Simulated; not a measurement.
# States layer by layer in K/Au(100)

The density of states of K/Au(100), projected onto the atoms of each layer (PBE, 5 × 5 k-points in the plane). Symbols along the top name the layers, the dashed line is the Fermi level. The brightest or darkest 1 % of values share one colour.

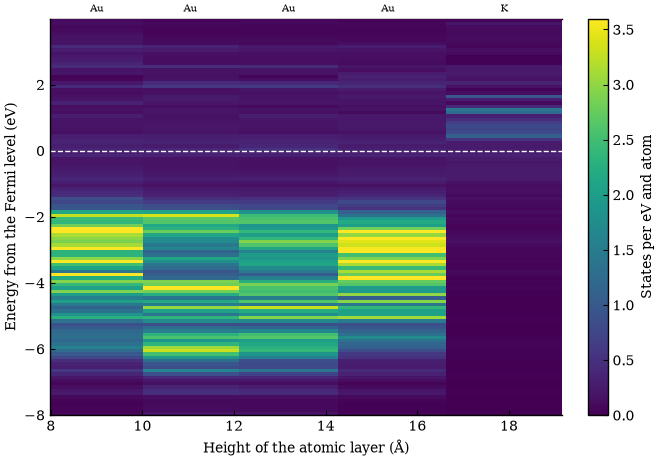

Within 1 eV of the Fermi level the K layer at 17.9 Å (one atom a cell, where full layers have four) has the most states, 0.42 per eV and atom, and the Au layers at 11.0, 13.2 and 15.4 Å the fewest, 0.25. There is one K atom to 33.3 Å² of surface. K sits on the upper face alone, in hollows; whether it would rather sit elsewhere isn't told here. The lower face is bare. Spin–orbit coupling is left out.

Unless a measurement is named, the values are calculated.

Run time: 3.4 min on 4 threads of Arm Neoverse V1, shared host (relaxation of atoms and DOS, PBE, KAu16, 17 atoms, k-mesh 5×5×1, cutoff 420 eV).
